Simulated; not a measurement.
# Li2Sc (built on the sites of a database entry of ScCu2): vibrational entropy S against temperature, fitted and tested on a withheld row

System: Li2Sc (built on the sites of a database entry of ScCu2), 1 Sc and 2 Li in the cell, space group I4/mmm. Cell as run: a = 5.679, b = 5.679, c = 5.679 Å, angles 145.1, 145.1, 50.2°, 3 atoms. From the study “Li2Sc (built on the sites of a database entry of ScCu2): phonons and vibrational spectra”.

Method: DFT PBEsol, scalar-relativistic, plane waves, PAW. Settings shared by all rows: cutoff 420 eV, 20×20×20 k-mesh, 2×2×2 q-mesh, Methfessel-Paxton occupations, smearing width 0.2 eV. The q mesh stands for a supercell only 6.8 Å across, so branches between the solved wavevectors are rough. The phonon runs are without spin polarisation, although the cell has an odd electron count. The starting cell was built on a prototype and not taken from a measurement, so the phase need not exist. These are harmonic frequencies at zero temperature: anharmonic shifts, linewidths and thermal expansion are left out.

Harmonic thermodynamic functions per atom, from the density of states. Interpolated from a 2×2×2 q mesh, rough between the solved points.

Computed values, one withheld:

| temperature (K) | vibrational entropy S (J/mol-atom/K) |
| --- | --- |
| 0 | 0.00 |
| 50 | 2.24 |
| 100 | 7.64 |
| 200 | 18.46 |
| 300 | 26.90 |
| 400 | ? |
| 500 | 38.70 |
| 600 | 43.08 |
| 700 | 46.83 |
| 800 | 50.09 |
| 900 | 52.98 |
| 1000 | 55.58 |

Choose a law, fit it, and give the withheld vibrational entropy S (temperature = 400 K).

**Law.** At high temperature the harmonic entropy is S = 3R [ln(T/θ₀) + 1] + b/T², with kθ₀ the geometric mean of ħω, so S − 3R ln T is a straight line in 1/T² (3R = 24.943 J/(mol K), T in K). Only rows from 300 K up are used. In symbols, S − 3R ln T = c0 + c1 (10⁴/T²), with vibrational entropy S in J/mol-atom/K.

**Fit.** Least squares on 7 rows: the means are 0.0338953 for 10⁴/T² and -116.401 for S − 3R ln T; the sums about the means are Sxx = 0.00758787 and Sxy = 0.101383. So c1 = Sxy/Sxx = 13.3612 and c0 = -116.401 − c1 × 0.0338953 = -116.854.

| temperature (K) | 10⁴/T² | S − 3R ln T | computed | fit | computed − fit |
| --- | --- | --- | --- | --- | --- |
| 300 | 0.11111 | -115.3717 | 26.90 | 26.902 | -0.002 |
| 500 | 0.04 | -116.3135 | 38.70 | 38.694 | 0.006 |
| 600 | 0.027778 | -116.4812 | 43.08 | 43.078 | 0.002 |
| 700 | 0.020408 | -116.5762 | 46.83 | 46.825 | 0.005 |
| 800 | 0.015625 | -116.6469 | 50.09 | 50.092 | -0.002 |
| 900 | 0.012346 | -116.6949 | 52.98 | 52.986 | -0.006 |
| 1000 | 0.01 | -116.7229 | 55.58 | 55.583 | -0.003 |

The intercept is 3R (1 − ln θ₀), so θ₀ = exp(1 − c0/3R) = 294 K, or 205 cm⁻¹.

**Prediction.** At temperature = 400 K, 10⁴/T² = 0.0625, the fit gives S − 3R ln T = -116.0189, so the law predicts 33.429 J/mol-atom/K. The computed value is 33.44 J/mol-atom/K, 0.011 above the prediction (under 0.1 % of it). The row lies between fitted rows, so this is an interpolation.

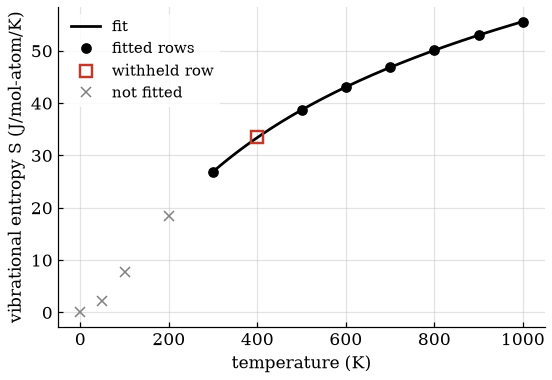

The rows, the fitted law and the withheld row.

Run time: 12 min on 8 threads of Arm Neoverse N1, shared host (DFPT phonons, PBEsol, Li2Sc, 3 atoms, k-mesh 20×20×20, cutoff 420 eV, q-mesh 2×2×2).

[Hosts, paths, dates, database ids (printed as entryN), source tags and the programs' standing remarks are cut or masked in the printed files.]
